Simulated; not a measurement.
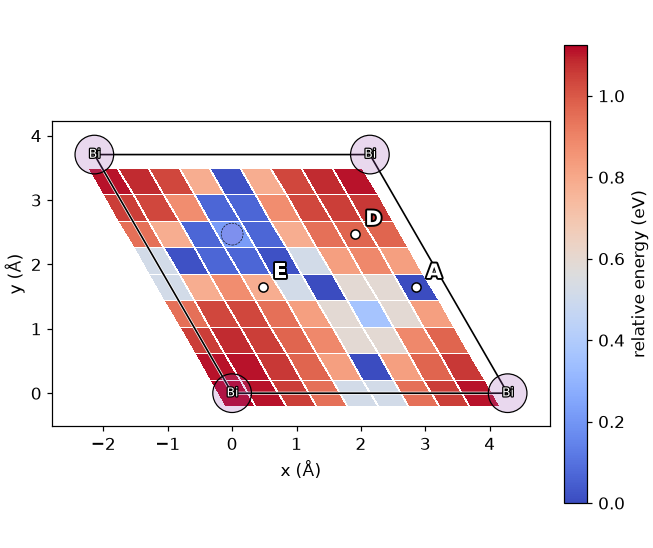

O on a two-dimensional sheet of Bi of the honeycomb type (2 atoms of substrate and one adsorbate in a 1 × 1 cell). O is moved over the surface cell; relaxed at each place: the height of the adsorbate's atoms; substrate rigid; the origin of the map has the adsorbate above Bi1. Places are given modulo a cell vector. The map is drawn in real space over the plane of the surface. The scan uses a 9 × 9 grid; 19 points were computed and 62 follow by symmetry. Energies are in eV, from the lowest grid point. At some places the adsorbate sinks to or below the level of the top layer. The magnetic moment jumps between some neighbouring points. With one adsorbate in each 1 × 1 cell, its nearest image is 4.3 Å away, so neighbouring adsorbates interact. Theory: DFT PBE+D3(BJ), scalar-relativistic, plane waves, PAW. Settings: cutoff 420 eV, k-mesh 6×6×1, gaussian smearing 0.05 eV, spin-polarised.

Drawn: one coloured cell a grid point, labelled circles for the atoms of the top layer and small ones for the second layer, the outline of one cell of the plane, lettered points.

Question: Rank the lettered points by energy, lowest first.

Answer: A (0.00 eV), E (0.78 eV), D (0.97 eV).

Time and hardware: the run behind this (3 atoms in its input) took 26 min on one thread of Intel Xeon Platinum 8259CL (Skylake/Cascade Lake). The command was `dft run input.yaml --threads 1 --pin off --max-ram 3072MiB --backend cpu --events-out ev --progress --plain --runs-dir out`. The host was shared, so the time is rough. The program was a development build.
